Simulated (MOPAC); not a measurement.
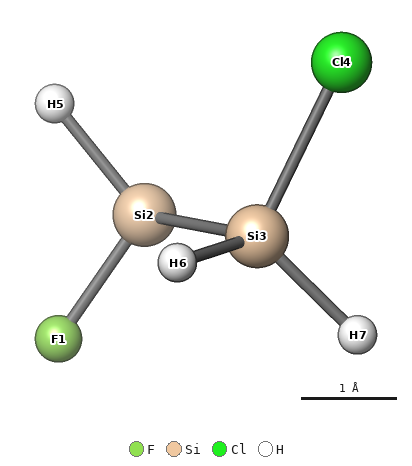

Fig. 1: The input geometry (ball-and-stick view, seen at a tilt; atoms are numbered from 1 in the order of the input).

**Si2H3ClF: geometry relaxation (part 1 of 4)**

Si2H3ClF, multiplicity 2, computed with PM7-HH, unrestricted, dispersion built in (MOPAC 23.2.5).

The run did not end well. The atoms were displaced at random from an optimised geometry.

Log:
```
MOPAC v23.2.5
PM7-HH CALCULATION RESULTS

 *  PM7        - The PM7 Hamiltonian to be used
 *  DOUBLET    - SPIN STATE DEFINED AS A DOUBLET
 *  UHF        - UNRESTRICTED HARTREE-FOCK CALCULATION
 *  THREADS=1  - MULTI-THREADING NOT USED
 *  CYCLES=    - DO A MAXIMUM OF 300 STEPS
 *  GNORM      - EXIT WHEN GRADIENT NORM DROPS BELOW 0.020
 *  AUX        - OUTPUT AUXILIARY INFORMATION
 *  DISP       - PRINT DISPERSION AND HYDROGEN BOND ENERGIES
 *  BONDS      - FINAL BOND-ORDER MATRIX TO BE PRINTED
 *  MULLIK     - THE MULLIKEN ANALYSIS TO BE PERFORMED
PM7-HH MULLIK CYCLES=300 UHF DOUBLET GNORM=0.02 DISP BONDS THREADS=1 AUX(PRECISION=6)
 ClFH3Si2

   ATOM   CHEMICAL          X               Y               Z
  NUMBER   SYMBOL      (ANGSTROMS)     (ANGSTROMS)     (ANGSTROMS)

     1       F         -0.71804000  *  -1.90398900  *   1.43756600  *
     2      Si         -0.85514900  *  -1.12520000  *   0.02939100  *
     3      Si          0.75846800  *   0.55014200  *  -0.17906500  *
     4      Cl          0.24839400  *   1.49813900  *  -1.92223300  *
     5       H         -2.27070500  *  -0.61285200  *  -0.02384500  *
     6       H          0.76124800  *   1.55487200  *   0.91948700  *
     7       H          2.11659000  *  -0.03233800  *  -0.32543900  *

          CARTESIAN COORDINATES

    NO.       ATOM           X           Y           Z

     1         F         -0.7180     -1.9040      1.4376
     2        Si         -0.8551     -1.1252      0.0294
     3        Si          0.7585      0.5501     -0.1791
     4        Cl          0.2484      1.4981     -1.9222
     5         H         -2.2707     -0.6129     -0.0238
     6         H          0.7612      1.5549      0.9195
     7         H          2.1166     -0.0323     -0.3254

           Empirical Formula: H3 F Si2 Cl  =     7 atoms

      MOLECULAR POINT GROUP   :   C1

 DOUBLET STATE CALCULATION

          UHF CALCULATION, NO. OF ALPHA ELECTRONS =   13
                           NO. OF BETA  ELECTRONS =   12

          Geometry optimization using EF

          DIAGONAL MATRIX USED AS START HESSIAN
```

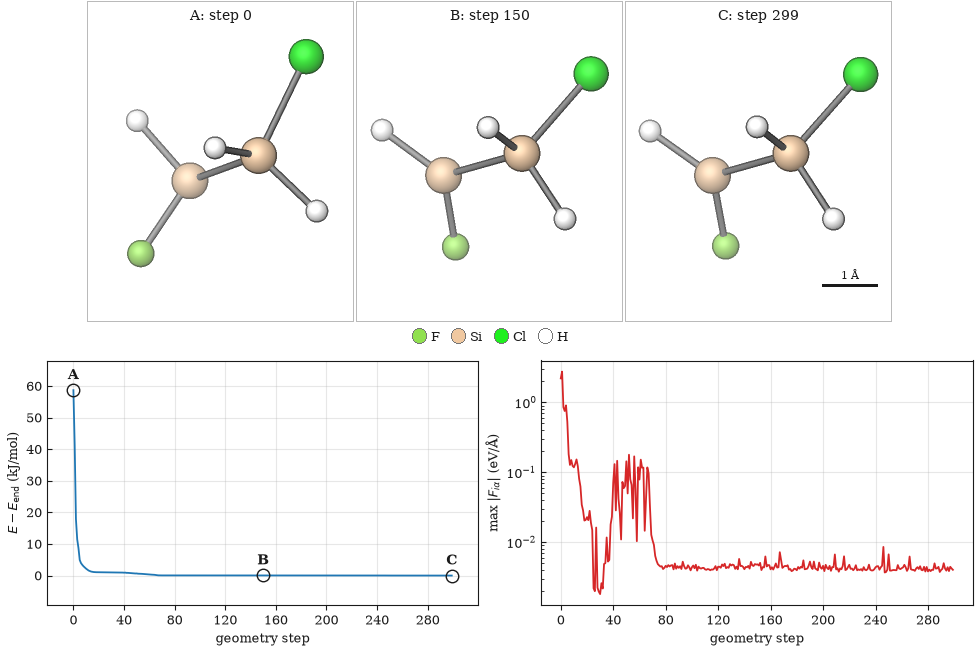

Fig. 2: Frames of the relaxation (ball-and-stick view, seen at a tilt) above the curves, on which the letters mark them (steps are counted from 0).

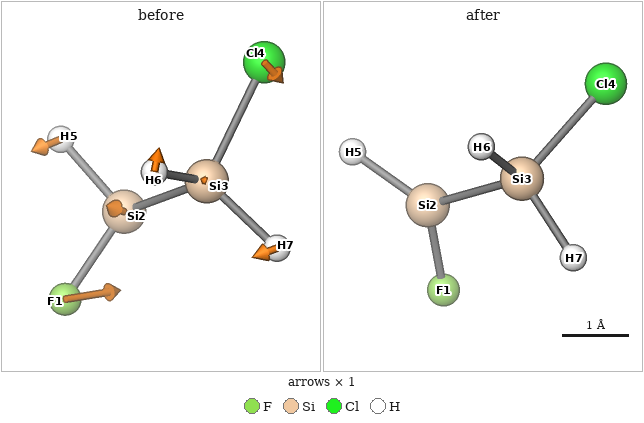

Fig. 3: Before (left) and after (right) the relaxation, at one scale (ball-and-stick view, seen at a tilt). The orange arrows give the displacements, at true length. The relaxation stopped without meeting its thresholds, so the last structure isn't shown to be converged. The atom that moves furthest after the best rigid fit is F1 (1.08 Å). Largest moves by element: F 1.08 Å, H 0.62 Å, Cl 0.52 Å, Si 0.48 Å. Among the contacts that change: Si2–Si3 2.335 → 2.140 Å, F1–Si2 1.615 → 1.555 Å, Si2–H5 1.506 → 1.449 Å, Si3–H6 1.489 → 1.471 Å. Among the angles that change: Si3–Si2–H5 113.7° → 127.4°, F1–Si2–H5 105.9° → 116.4°, F1–Si2–Si3 111.4° → 116.1°. After 299 geometry steps the energy has fallen by 58.7 kJ/mol. The largest force component goes from 2.2 to 0.004 eV/Å. (Atoms are counted from 1 in the order of the input.)

```
 CYCLE:     1 TIME:   0.008 TIME LEFT:  2.00D  GRAD.:    85.739 HEAT: -101.0009
 CYCLE:     2 TIME:   0.004 TIME LEFT:  2.00D  GRAD.:    83.351 HEAT: -105.1223
 CYCLE:     3 TIME:   0.004 TIME LEFT:  2.00D  GRAD.:    30.654 HEAT: -110.7593
 CYCLE:     4 TIME:   0.004 TIME LEFT:  2.00D  GRAD.:    34.378 HEAT: -112.2880
 CYCLE:     5 TIME:   0.004 TIME LEFT:  2.00D  GRAD.:    40.085 HEAT: -112.9493
 CYCLE:     6 TIME:   0.004 TIME LEFT:  2.00D  GRAD.:    17.643 HEAT: -113.8514
 CYCLE:     7 TIME:   0.004 TIME LEFT:  2.00D  GRAD.:     8.423 HEAT: -114.0864
 CYCLE:     8 TIME:   0.000 TIME LEFT:  2.00D  GRAD.:     6.459 HEAT: -114.2167
 CYCLE:     9 TIME:   0.004 TIME LEFT:  2.00D  GRAD.:     6.205 HEAT: -114.3280
 CYCLE:    10 TIME:   0.004 TIME LEFT:  2.00D  GRAD.:     5.538 HEAT: -114.4141
[... 280 lines of further cycles ...]
 CYCLE:   291 TIME:   0.000 TIME LEFT:  2.00D  GRAD.:     0.160 HEAT: -115.0284
 CYCLE:   292 TIME:   0.004 TIME LEFT:  2.00D  GRAD.:     0.176 HEAT: -115.0284
 CYCLE:   293 TIME:   0.004 TIME LEFT:  2.00D  GRAD.:     0.191 HEAT: -115.0284
 CYCLE:   294 TIME:   0.004 TIME LEFT:  2.00D  GRAD.:     0.157 HEAT: -115.0286
 CYCLE:   295 TIME:   0.004 TIME LEFT:  2.00D  GRAD.:     0.158 HEAT: -115.0286
 CYCLE:   296 TIME:   0.000 TIME LEFT:  2.00D  GRAD.:     0.161 HEAT: -115.0286
 CYCLE:   297 TIME:   0.004 TIME LEFT:  2.00D  GRAD.:     0.163 HEAT: -115.0286
 CYCLE:   298 TIME:   0.004 TIME LEFT:  2.00D  GRAD.:     0.166 HEAT: -115.0286
 CYCLE:   299 TIME:   0.000 TIME LEFT:  2.00D  GRAD.:     0.158 HEAT: -115.0286
 CYCLE:   300 TIME:   0.004 TIME LEFT:  2.00D  GRAD.:     0.160 HEAT: -115.0286

          EXCESS NUMBER OF OPTIMIZATION CYCLES

          CURRENT VALUE OF GRADIENT NORM =    0.165541

          CURRENT VALUE OF GEOMETRY

 PM7-HH MULLIK CYCLES=300 UHF DOUBLET GNORM=0.02 DISP BONDS THREADS=1 AUX(PRECISION=6)
 ClFH3Si2

  F    -0.49215210 +1  -2.19811549 +1   0.62292493 +1
 Si    -0.93987013 +1  -0.71501611 +1   0.48654344 +1
 Si     0.58837075 +1   0.68799642 +1  -0.03932564 +1
 Cl     0.40028070 +1   1.10107170 +1  -2.03117482 +1
  H    -2.34929169 +1  -0.44571797 +1   0.68707948 +1
  H     0.48781727 +1   1.95142940 +1   0.70648460 +1
  H     1.93220008 +1   0.14293560 +1   0.20875155 +1

 *                                                                            *
 *     Error and normal termination messages reported in this calculation     *
 *                                                                            *
 * EXCESS NUMBER OF OPTIMIZATION CYCLES                                       *
 * JOB ENDED NORMALLY                                                         *
 *                                                                            *

 TOTAL JOB TIME:             1.01 SECONDS

 == MOPAC DONE ==
```

Trajectory as extended XYZ (Å, eV, eV/Å), 106 of the 300 frames kept, from step=0 to step=299:
```
7
Properties=species:S:1:pos:R:3:forces:R:3 step=0 energy=-4.37981
F    -0.7180   -1.9040    1.4376    0.1477   0.5061  -1.6413
Si   -0.8551   -1.1252    0.0294    0.1056   1.5122   2.2090
Si    0.7585    0.5501   -0.1791   -0.7672  -1.2217  -0.0379
Cl    0.2484    1.4981   -1.9222    0.0702  -0.0290   0.1140
H    -2.2707   -0.6129   -0.0238    0.8301  -0.5326  -0.4406
H     0.7612    1.5549    0.9195   -0.0620  -0.4182  -0.2858
H     2.1166   -0.0323   -0.3254   -0.3243   0.1833   0.0826
7
Properties=species:S:1:pos:R:3:forces:R:3 step=3 energy=-4.86927
F    -0.6829   -1.9518    1.3404    0.2153   0.0552  -0.2585
Si   -0.8264   -0.9600    0.1397   -0.3443  -0.0271   0.5806
Si    0.6927    0.4915   -0.2018    0.5939  -0.0937   0.6668
Cl    0.2566    1.4537   -1.9036   -0.1905   0.3471  -0.7542
H    -2.2168   -0.6968   -0.1766   -0.0448  -0.0695  -0.2394
H     0.7320    1.5091    0.8694   -0.0737  -0.0916   0.0277
H     2.0860    0.0059   -0.2735   -0.1560  -0.1205  -0.0230
7
Properties=species:S:1:pos:R:3:forces:R:3 step=6 energy=-4.94725
F    -0.6587   -1.9971    1.3046    0.0750  -0.0223  -0.0310
Si   -0.8614   -0.9150    0.2080    0.0853   0.1821  -0.0084
Si    0.7091    0.5054   -0.1865   -0.0425  -0.1082   0.1247
Cl    0.2566    1.4467   -1.9365   -0.0084   0.0238  -0.0658
H    -2.2056   -0.7292   -0.2915   -0.0932  -0.0909  -0.0486
H     0.7230    1.4965    0.8957    0.0322   0.1227   0.0471
H     2.0773   -0.0216   -0.2756   -0.0484  -0.1073  -0.0179
7
Properties=species:S:1:pos:R:3:forces:R:3 step=9 energy=-4.96146
F    -0.6342   -2.0088    1.2648    0.0348   0.0232  -0.0120
Si   -0.8771   -0.8706    0.2333   -0.0033  -0.0755  -0.0513
Si    0.7097    0.5092   -0.1652    0.0023   0.0569  -0.0234
Cl    0.2534    1.4232   -1.9398    0.0322  -0.0033   0.0588
H    -2.2028   -0.7759   -0.3412   -0.0494  -0.0416   0.0073
H     0.7271    1.5217    0.9033    0.1070   0.0578  -0.0362
H     2.0619   -0.0649   -0.2871   -0.1236  -0.0174   0.0567
7
Properties=species:S:1:pos:R:3:forces:R:3 step=11 energy=-4.96838
F    -0.6179   -2.0015    1.2461    0.0494  -0.0635   0.0722
Si   -0.8873   -0.8588    0.2296    0.0141  -0.0279  -0.0441
Si    0.7118    0.5127   -0.1537   -0.1321   0.0783   0.0062
Cl    0.2507    1.4109   -1.9316    0.0421   0.0361  -0.0497
H    -2.2144   -0.8093   -0.3425   -0.0627  -0.0007  -0.0187
H     0.7507    1.5585    0.8829    0.1128  -0.0189  -0.0195
H     2.0388   -0.1070   -0.2742   -0.0235  -0.0034   0.0536
7
Properties=species:S:1:pos:R:3:forces:R:3 step=14 energy=-4.97501
F    -0.6091   -2.0096    1.2564    0.0142   0.0524  -0.0479
Si   -0.8922   -0.8723    0.2313   -0.0477  -0.0178   0.0142
Si    0.6926    0.5180   -0.1603    0.0356   0.0018   0.0041
Cl    0.2651    1.4277   -1.9421    0.0490  -0.0324   0.0323
H    -2.2325   -0.8145   -0.3225    0.0353  -0.0259   0.0226
H     0.7951    1.5625    0.8703   -0.0056   0.0053   0.0104
H     2.0159   -0.1279   -0.2384   -0.0807   0.0167  -0.0358
7
Properties=species:S:1:pos:R:3:forces:R:3 step=17 energy=-4.97696
F    -0.5943   -2.0090    1.2412    0.0165  -0.0042   0.0154
Si   -0.9028   -0.8619    0.2371    0.0151   0.0056  -0.0020
Si    0.6875    0.5229   -0.1521   -0.0101   0.0067  -0.0089
Cl    0.2699    1.4191   -1.9416    0.0284   0.0013   0.0017
H    -2.2365   -0.8389   -0.3252   -0.0267   0.0007  -0.0012
H     0.8112    1.5745    0.8688   -0.0112  -0.0127   0.0049
H     1.9943   -0.1473   -0.2445   -0.0120   0.0025  -0.0100
7
Properties=species:S:1:pos:R:3:forces:R:3 step=20 energy=-4.97732
F    -0.5904   -2.0093    1.2439    0.0117   0.0083   0.0003
Si   -0.9050   -0.8646    0.2383   -0.0068   0.0073  -0.0005
Si    0.6809    0.5243   -0.1535    0.0153  -0.0108  -0.0067
Cl    0.2769    1.4222   -1.9439    0.0033   0.0164  -0.0008
H    -2.2421   -0.8422   -0.3186   -0.0073  -0.0044   0.0074
H     0.8136    1.5678    0.8745   -0.0228  -0.0020  -0.0037
H     1.9855   -0.1473   -0.2542    0.0065  -0.0148   0.0041
7
Properties=species:S:1:pos:R:3:forces:R:3 step=23 energy=-4.97782
F    -0.5836   -2.0029    1.2497    0.0014   0.0165  -0.0168
Si   -0.9090   -0.8686    0.2346   -0.0127  -0.0057   0.0190
Si    0.6779    0.5198   -0.1569   -0.0110  -0.0036  -0.0145
Cl    0.2833    1.4295   -1.9435    0.0003   0.0072  -0.0016
H    -2.2540   -0.8518   -0.3053    0.0157  -0.0008   0.0058
H     0.8003    1.5613    0.8749   -0.0032  -0.0111  -0.0039
H     1.9797   -0.1574   -0.2581    0.0094  -0.0025   0.0121
7
Properties=species:S:1:pos:R:3:forces:R:3 step=26 energy=-4.97798
F    -0.5795   -2.0015    1.2505    0.0019   0.0001  -0.0012
Si   -0.9117   -0.8688    0.2365   -0.0006  -0.0002   0.0005
Si    0.6752    0.5173   -0.1601   -0.0003   0.0000  -0.0001
Cl    0.2869    1.4332   -1.9445    0.0010  -0.0019  -0.0006
H    -2.2566   -0.8568   -0.3011   -0.0020   0.0010   0.0005
H     0.7950    1.5557    0.8748   -0.0004   0.0002   0.0002
H     1.9775   -0.1610   -0.2532    0.0003   0.0007   0.0006
7
Properties=species:S:1:pos:R:3:forces:R:3 step=28 energy=-4.97799
F    -0.5788   -2.0016    1.2500    0.0022  -0.0001  -0.0015
Si   -0.9122   -0.8686    0.2368   -0.0010  -0.0002   0.0011
Si    0.6747    0.5175   -0.1599    0.0000   0.0002  -0.0005
Cl    0.2873    1.4331   -1.9446    0.0007  -0.0014  -0.0003
H    -2.2572   -0.8573   -0.3005   -0.0020   0.0011   0.0006
H     0.7952    1.5557    0.8750   -0.0009   0.0005  -0.0004
H     1.9767   -0.1614   -0.2531    0.0009   0.0000   0.0009
7
Properties=species:S:1:pos:R:3:forces:R:3 step=31 energy=-4.97799
F    -0.5787   -2.0017    1.2492    0.0008  -0.0026  -0.0003
Si   -0.9121   -0.8685    0.2364   -0.0015   0.0010  -0.0001
Si    0.6753    0.5173   -0.1599   -0.0019   0.0005   0.0017
Cl    0.2871    1.4325   -1.9446    0.0025  -0.0018  -0.0020
H    -2.2586   -0.8541   -0.2975    0.0019   0.0006   0.0012
H     0.7928    1.5560    0.8749    0.0005   0.0012   0.0003
H     1.9785   -0.1597   -0.2509   -0.0023   0.0010  -0.0008
7
Properties=species:S:1:pos:R:3:forces:R:3 step=34 energy=-4.97801
F    -0.5752   -2.0033    1.2453   -0.0025  -0.0019  -0.0020
Si   -0.9141   -0.8669    0.2377    0.0048  -0.0016   0.0050
Si    0.6734    0.5185   -0.1586    0.0020  -0.0003  -0.0018
Cl    0.2890    1.4305   -1.9458    0.0007   0.0001   0.0004
H    -2.2625   -0.8524   -0.2909   -0.0006   0.0018   0.0000
H     0.7930    1.5577    0.8754   -0.0035   0.0032  -0.0014
H     1.9761   -0.1598   -0.2478   -0.0011  -0.0013  -0.0002
7
Properties=species:S:1:pos:R:3:forces:R:3 step=37 energy=-4.97806
F    -0.5723   -2.0076    1.2378   -0.0035  -0.0039  -0.0012
Si   -0.9155   -0.8639    0.2400    0.0046  -0.0018   0.0051
Si    0.6729    0.5206   -0.1565    0.0000   0.0001  -0.0012
Cl    0.2900    1.4259   -1.9475    0.0034   0.0010  -0.0004
H    -2.2679   -0.8425   -0.2786    0.0045   0.0020   0.0013
H     0.7887    1.5633    0.8744   -0.0034   0.0046  -0.0015
H     1.9772   -0.1556   -0.2396   -0.0056  -0.0019  -0.0020
7
Properties=species:S:1:pos:R:3:forces:R:3 step=40 energy=-4.97870
F    -0.5478   -2.0644    1.1546   -0.0258   0.0717  -0.0539
Si   -0.9259   -0.8343    0.2757   -0.0194  -0.0562   0.0300
Si    0.6607    0.5489   -0.1346    0.0024   0.0181  -0.0117
Cl    0.3075    1.3790   -1.9695    0.0072  -0.0097   0.0177
H    -2.3124   -0.7381   -0.1449    0.0646  -0.0076   0.0251
H     0.7452    1.6374    0.8524   -0.0058  -0.0159  -0.0099
H     1.9742   -0.1153   -0.1633   -0.0232  -0.0006   0.0027
7
Properties=species:S:1:pos:R:3:forces:R:3 step=43 energy=-4.97922
F    -0.5306   -2.0982    1.0960   -0.0522   0.1461  -0.0918
Si   -0.9331   -0.8160    0.3029    0.0060  -0.1162   0.0615
Si    0.6482    0.5677   -0.1222    0.0068   0.0249  -0.0160
Cl    0.3232    1.3491   -1.9836   -0.0005  -0.0140   0.0224
H    -2.3353   -0.6779   -0.0469    0.0550  -0.0165   0.0253
H     0.7157    1.6834    0.8355   -0.0069  -0.0212  -0.0093
H     1.9628   -0.0938   -0.1154   -0.0082  -0.0031   0.0078
7
Properties=species:S:1:pos:R:3:forces:R:3 step=46 energy=-4.98013
F    -0.5245   -2.1003    1.0778   -0.0037  -0.0017  -0.0062
Si   -0.9349   -0.8124    0.3075   -0.0075   0.0042   0.0048
Si    0.6445    0.5713   -0.1203    0.0043  -0.0065   0.0007
Cl    0.3283    1.3407   -1.9861    0.0017  -0.0026  -0.0040
H    -2.3426   -0.6643   -0.0040    0.0109  -0.0042   0.0027
H     0.6993    1.6890    0.8338    0.0038   0.0031   0.0013
H     1.9586   -0.0915   -0.0968   -0.0096   0.0076   0.0008
```
